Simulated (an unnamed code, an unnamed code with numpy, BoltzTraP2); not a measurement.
# GaBAs2 (invented, CuAu-ordered zincblende type): |S| of electrons against n = N_ionised, fitted and tested on a withheld row

System: GaBAs2 (invented, CuAu-ordered zincblende type), 1 B, 1 Ga and 2 As in the cell, space group P-4m2. Cell as run: a = 3.687, b = 3.687, c = 5.420 Å, angles 90.0, 90.0, 90.0°, 4 atoms. From the study “What limits the mobility in GaBAs2 (invented, CuAu-ordered zincblende type)”.

Method: DFT PBE, scalar-relativistic, plane waves, PAW (unnamed code). Settings shared by all rows: cutoff 420 eV. The relaxation-time mobilities include in-scattering, computed again from the inputs after a first pass without it. The continuum model cannot tell whether a carrier traps itself on a few atoms, as holes do in many halides and oxides. Two models stand side by side: the polaron model dresses the carrier and counts polar modes alone, while the relaxation-time model keeps the bare mass and adds acoustic and impurity scattering, so their mobilities need not agree. Hellwarth's formula also reads low where kT is well under the phonon energy, by about 3kT/2ħω. These are closed-form models on parabolic, isotropic bands, good for trends.

Parabolic valleys; elastic rates added, polar scattering with in-scattering (Rode's ladder).

Results; the value marked ? is withheld:

```
n = N_ionised (cm⁻³)  |S| of electrons (μV/K)
            1.000e15                      881
            1.000e16                      690
            1.000e17                        ?
            1.000e18                      354
            1.000e19                      181
            1.000e20                       56
```

What |S| of electrons should the row at n = N_ionised = 1.000e17 cm⁻³ hold? Fit a suitable law to the other rows.

**Law.** For a non-degenerate semiconductor the Seebeck coefficient moves by (k/e) ln 10 = 198 μV/K for each decade of carriers, a straight line in log10 n. Only rows with |S| over 200 μV/K (a picked bound, near the onset of degeneracy) and past any maximum of |S| are used. In symbols, S = c0 + c1 log10 n, with |S| of electrons in μV/K.

**Fit.** Least squares on 3 rows: the means are 16.3333 for log10 n and 641.667 for the value; the sums about the means are Sxx = 4.66667 and Sxy = -814.667. So c1 = Sxy/Sxx = -174.57 and c0 = 641.667 − c1 × 16.3333 = 3493.

```
n = N_ionised (cm⁻³)  log10 n  computed    fit  computed − fit
            1.000e15       15       881  874.5             6.5
            1.000e16       16       690  699.9            -9.9
            1.000e18       18       354  350.7             3.3
```

The slope is -175 μV/K a decade, 88 % of the non-degenerate 198.

**Prediction.** At n = N_ionised = 1.000e17 cm⁻³, log10 n = 17, so the law predicts 525.3 μV/K. The computed value is 516 μV/K, 9.3 below the prediction (1.8 % of it). The row lies between fitted rows, so this is an interpolation.

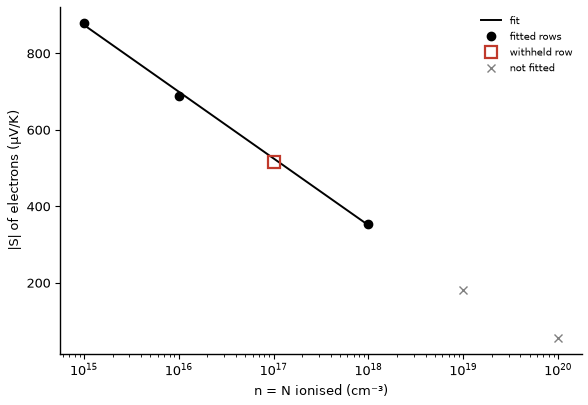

The rows, the fitted law and the withheld row.

Wall times in the study that this comes from, which may hold more runs than are used here (GaBAs2, 4 atoms), all on 2 threads of Intel Xeon 6975P-C (Granite Rapids), shared host:

| program | run | level | k-mesh | cutoff | dense mesh | runs | wall time |
| --- | --- | --- | --- | --- | --- | --- | --- |
| unnamed code | SCF | PBE | 6×6×4 | 420 eV | – | 1 | 1.4 s |
| unnamed code | cell relaxation | PBE | 6×6×4 | 420 eV | – | 1 | 8.3 s |
| unnamed code | cell relaxation | PBE | 10×10×8 | 420 eV | – | 2 | 11 to 21 s each |
| unnamed code | SCF, dense-mesh levels and bands, from a saved state | PBE | 10×10×8 | 420 eV | 16×16×12 | 1 | 16 s |
| unnamed code | SCF and states at listed k-points, from a saved state | PBE | 10×10×8 | 420 eV | – | 1 | 11 s |
| BoltzTraP2 | BoltzTraP2 interpolation and integration | PBE | – | – | 16×16×12 | 1 | 3.9 s |
| unnamed code | relaxation of atoms and states at listed k-points | PBE | 8×8×6 | 420 eV | – | 6 | 6.2 to 14 s each |
| unnamed code | DFPT phonons | PBE | 10×10×8 | 420 eV | – | 1 | 4.8 min |
| unnamed code | SCF | PBE, spin-orbit | 10×10×8 | 420 eV | – | 1 | 31 s |
| unnamed code | SCF, dense-mesh levels and bands, from a saved state | PBE, spin-orbit | 10×10×8 | 420 eV | 14×14×10 | 1 | 80 s |
| unnamed code | SCF and states at listed k-points, from a saved state | PBE, spin-orbit | 10×10×8 | 420 eV | – | 1 | 73 s |
| BoltzTraP2 | BoltzTraP2 interpolation and integration | PBE, spin-orbit | – | – | 14×14×10 | 1 | 3.6 s |

[Launcher and loader lines and one remark on files are left out of these logs.]

[Logs are printed without paths, hosts, clocks, repeated set-up lines and the standing remarks that a program may print on its own settings, such as how far it seeks lower states.]

[Hosts, paths, dates, database ids (printed as entryN), source tags and the programs' standing remarks are cut or masked in the printed files.]
